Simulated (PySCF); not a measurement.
## Excited-state calculation of C4H9FOSi

System: C4H9FOSi.
Method: TDDFT PBE0/def2-SVPD, vertical, gas phase, core orbitals frozen in the response (PySCF 2.14.0).

The geometry comes from this level: GFN2-xTB.

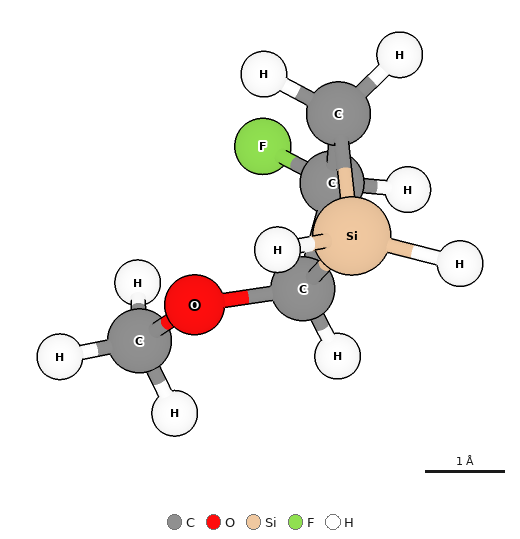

Fig. 1: The structure as given in the input (ball-and-stick view, seen at a tilt). Bond lengths as drawn: C–C 1.53 to 1.55 Å, C–F 1.38 Å, C–H 1.09 to 1.10 Å, C–O 1.41 Å, C–Si 1.91 to 1.93 Å and H–Si 1.45 to 1.46 Å.

### The input
```
{"job": {"kind": "uv", "xc": "PBE0", "basis": "def2-SVPD", "nstates": 6, "ntriplets": 2}, "charge": 0, "multiplicity": 1}
C      2.332859    -0.042149    -0.422812
O      1.230249     0.478874     0.283568
C      0.021836     0.532318    -0.441105
Si    -1.262054     1.222488     0.817937
C     -1.581736    -0.664093     0.803807
C     -0.769934    -0.795000    -0.487447
F     -0.005809    -1.939898    -0.544779
H      2.496314     0.519318    -1.351540
H      2.204450    -1.099750    -0.666151
H      3.196485     0.077939     0.229430
H      0.192485     0.963269    -1.435722
H     -2.338140     2.013367     0.219662
H     -0.661884     1.803103     2.007184
H     -2.589189    -1.066710     0.740438
H     -1.063148    -1.176308     1.612414
H     -1.410383    -0.817826    -1.376295
```

The first line tells a small driver script what to run in PySCF; the rest is the geometry in Å.

Run on 1 CPU thread, shared host.

Run as:
```bash
OMP_NUM_THREADS=1 python <driver script> task.json out
```

### Log
```
coarse grid: 13720 points
cycle   1  E = -621.3762427202  dE =  7.426e-01  |g| = 6.381e-01  |ddm| = 5.198e+00
cycle   2  E = -621.2832108999  dE =  9.303e-02  |g| = 9.577e-01  |ddm| = 1.794e+00
cycle   3  E = -621.4568376764  dE = -1.736e-01  |g| = 8.754e-02  |ddm| = 1.100e+00
cycle   4  E = -621.4579966033  dE = -1.159e-03  |g| = 4.204e-02  |ddm| = 1.525e-01
cycle   5  E = -621.4583933960  dE = -3.968e-04  |g| = 7.091e-03  |ddm| = 6.375e-02
cycle   6  E = -621.4584033711  dE = -9.975e-06  |g| = 1.918e-03  |ddm| = 1.227e-02
final grid: 127920 points
cycle   7  E = -621.5488096620  dE = -3.142e-05  |g| = 1.112e-02  |ddm| = 1.035e-01
cycle   8  E = -621.5487795412  dE =  3.012e-05  |g| = 1.672e-02  |ddm| = 3.102e-02
cycle   9  E = -621.5488349679  dE = -5.543e-05  |g| = 1.192e-03  |ddm| = 1.883e-02
cycle  10  E = -621.5488352920  dE = -3.241e-07  |g| = 2.336e-04  |ddm| = 1.828e-03
cycle  11  E = -621.5488353043  dE = -1.224e-08  |g| = 6.971e-05  |ddm| = 4.768e-04
cycle  12  E = -621.5488353055  dE = -1.216e-09  |g| = 2.491e-05  |ddm| = 1.488e-04
cycle  13  E = -621.5488353056  dE = -1.395e-10  |g| = 5.744e-06  |ddm| = 3.992e-05
```

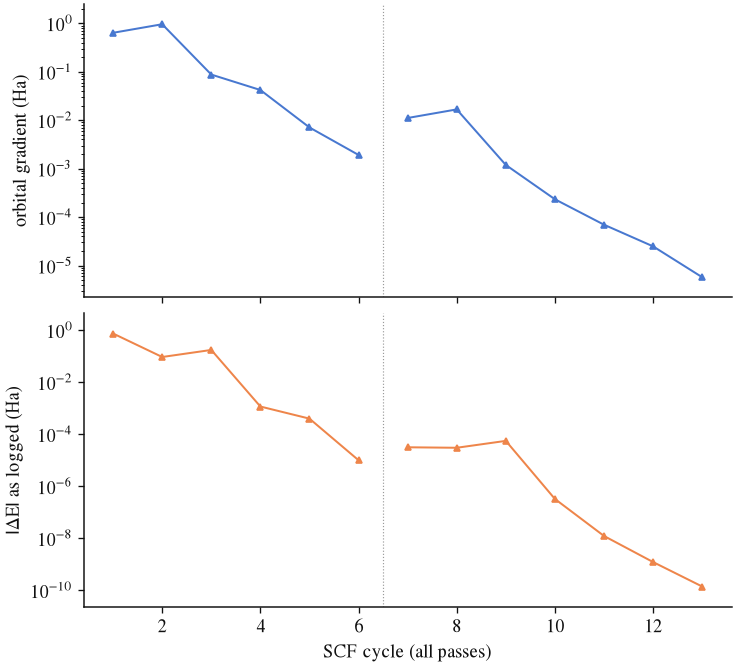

Fig. 2: Convergence of the self-consistent field: orbital gradient and size of the energy change against the SCF cycle. The dotted line marks the change from a coarse to the final integration grid. The first 6 cycles use a coarse grid, the final grid takes over at cycle 7, and the field converges after 13 cycles in all.

```
converged SCF energy = -621.5488353056

Static polarisability (au): isotropic 78.493, principal 68.922 76.871 89.686

Singlet excitations
state   eV       nm        f      main configurations
  1   6.2467    198.5   0.01715   H->L 0.91
  2   6.5497    189.3   0.00240   H->L+1 0.79, H->L+2 0.11
  3   6.9248    179.0   0.02622   H->L+2 0.52, H-1->L 0.31
  4   6.9513    178.4   0.02061   H-1->L 0.54, H->L+2 0.31
  5   7.2499    171.0   0.01280   H-1->L+1 0.69, H-1->L+2 0.15, H-1->L 0.09
  6   7.3711    168.2   0.06989   H->L+3 0.85

Triplet excitations (Tamm-Dancoff, eV): 5.8899 6.1606
```

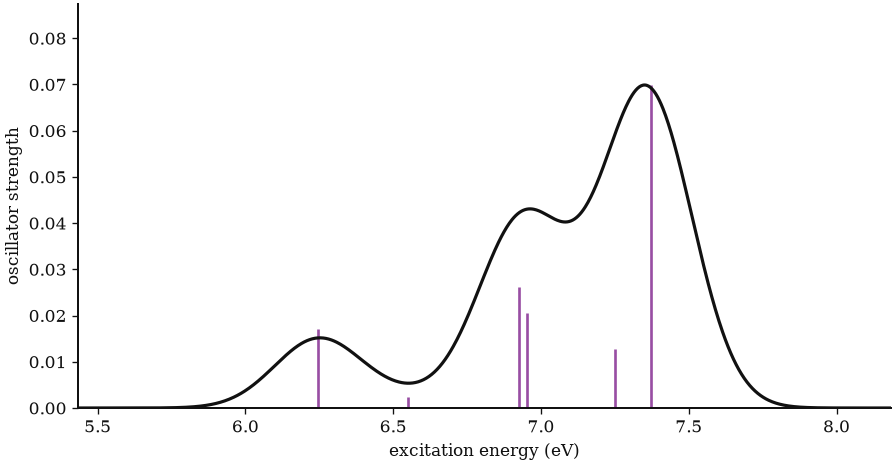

Fig. 3: Computed excitations as sticks (degenerate states added up, dark ones marked on the axis), with a Gaussian envelope of 0.35 eV full width at half maximum, scaled to the tallest. Of the 6 states the lowest lies at 6.25 eV (f = 0.017); the strongest line is at 7.37 eV, or 168 nm (f = 0.070).

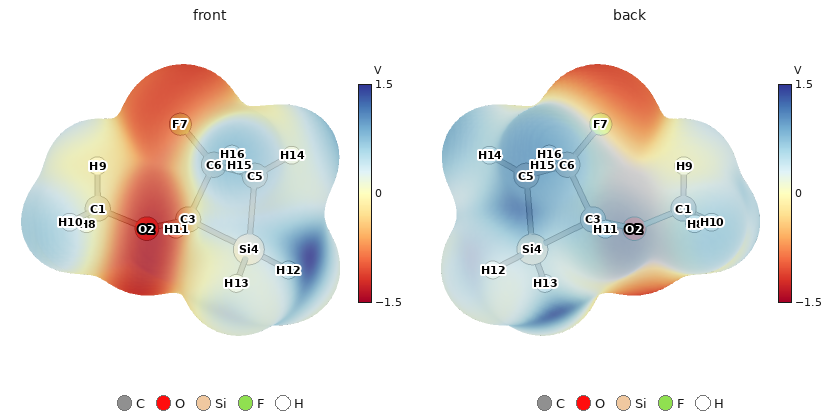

Fig. 4: The molecular electrostatic potential painted on the density surface at 0.002 e/bohr³, seen face on and from behind; the colour scale runs from red (negative) to blue (positive).

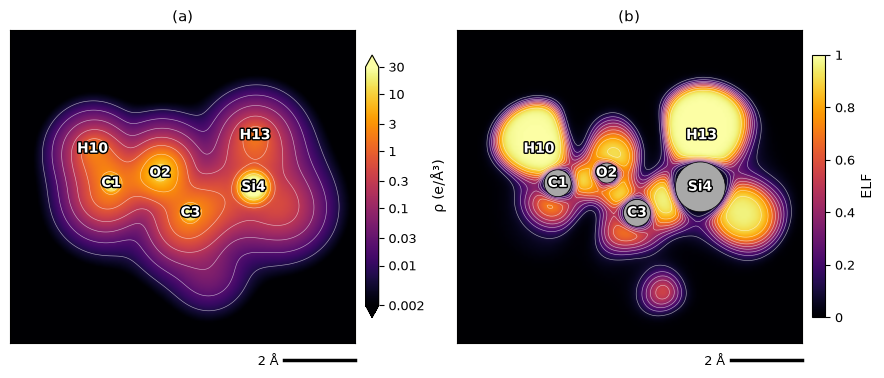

Fig. 5: (a) electron density; (b) electron localisation function on the plane of atoms O2, C1 and H10. Grey discs, where drawn, cover atomic cores. C–Si (1.93 Å): ρ is about 0.9 e/Å³ halfway; the ELF peaks at about 0.95 between the atoms, as expected for localised, shared-pair bonding. Si–H (1.45 Å): ρ is about 0.81 e/Å³ halfway; the ELF climbs to about 1 towards the hydrogen.

### Summary

```tsv
quantity	value
outcome	converged
total energy	−621.548835 hartree
HOMO	−7.30 eV
LUMO	0.11 eV
dipole moment	1.46 D
mean polarisability	78.49 a.u.
lowest singlet excitation	6.25 eV
wall time	45 s
peak memory	0.85 GiB
```

Hardware used: one thread of Arm Neoverse V1. The machine was shared with other jobs.
